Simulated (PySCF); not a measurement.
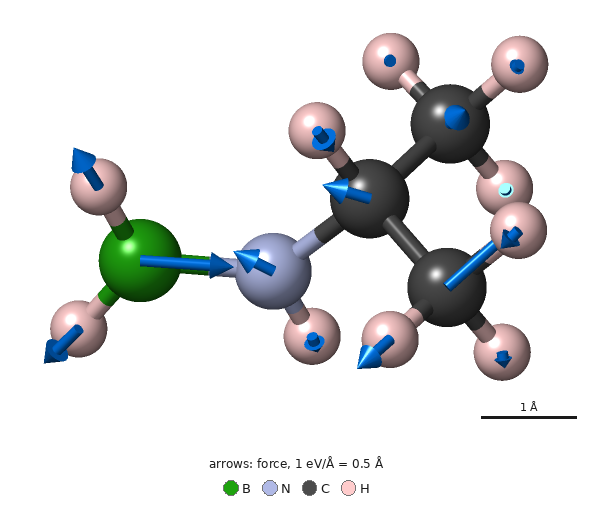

Starting geometry of C₃H₁₀BN with the computed forces as blue arrows. Style: ball-and-stick. Shown from a free direction.

The start comes from GFN2-xTB. Its atoms were then displaced at random by about 0.01 Å.

Level of theory: PBE0-D3(BJ)/def2-SVP geometry optimisation, gas phase (PySCF 2.14.0, density-fitted response routines). 

**What follows when this structure is relaxed?**

It isn't relaxed: the largest force vector, on a C atom, is 2.06 eV/Å. The final displacements follow the starting forces only in part (cosine between the two patterns 0.51). The largest move after the best rigid fit is that of an H atom, 0.052 Å. Largest moves by element: H 0.052 Å, C 0.033 Å, B 0.030 Å, N 0.016 Å. Among the contacts that change: B–H 1.161 → 1.210 Å, C–H 1.067 → 1.100 Å, C–H 1.128 → 1.102 Å, B–N 1.405 → 1.387 Å. Among the angles between lasting bonds that change: H–C–H 110.6° → 107.9°, H–C–H 110.2° → 108.0°, C–C–H 108.9° → 111.1°. After 9 geometry steps the energy has fallen by 0.132 eV.

The PBE0-D3(BJ)/def2-SVP geometry optimisation behind this (15 atoms in its input) needed 53 s of wall time on one thread of Arm Neoverse V1, with a peak memory of 0.51 GiB. The host was shared with other jobs, which can slow a run.
